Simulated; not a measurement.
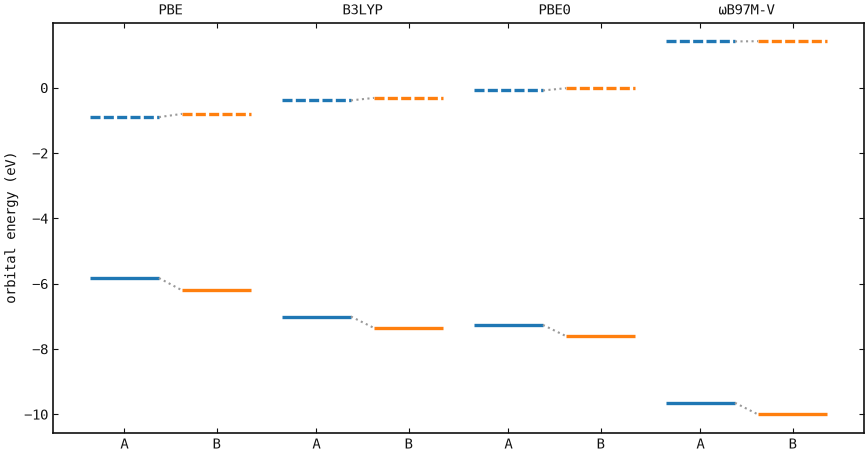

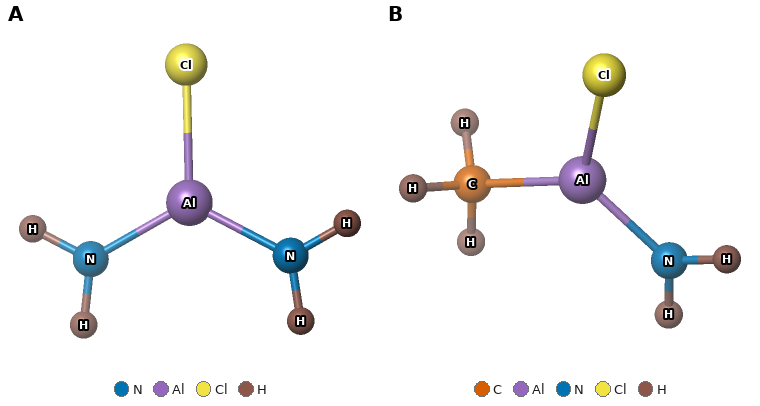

One change: A, AlN₂H₄Cl (SMILES [NH2][Al]([NH2])[Cl]), becomes B, CH₅AlClN (SMILES [CH3][Al]([NH2])[Cl]). NH₂ on Al is replaced by CH₃. HOMO (solid) and LUMO (dashed) computed in def2-TZVPP at PBE0-D4/def2-TZVP geometries, both minima by their frequencies, gas phase. Empty levels above zero depend strongly on the basis.

> What does the change do to HOMO and LUMO?

PBE: the HOMO falls by 0.38 eV, the LUMO rises by 0.10 eV, and the separation goes from 4.93 to 5.40 eV. B3LYP: the HOMO falls by 0.35 eV, the LUMO rises by 0.08 eV, and the separation goes from 6.62 to 7.04 eV. PBE0: the HOMO falls by 0.34 eV, the LUMO rises by 0.07 eV, and the separation goes from 7.18 to 7.59 eV. ωB97M-V: the HOMO falls by 0.36 eV, the LUMO hardly moves, and the separation goes from 11.07 to 11.43 eV.

> Do the functionals agree on the effect?

They agree on the direction for both levels; the HOMO shift lies between −0.38 and −0.34 eV and the LUMO shift between 0.01 and 0.10 eV, while the separations themselves differ by up to 6.1 eV between functionals.
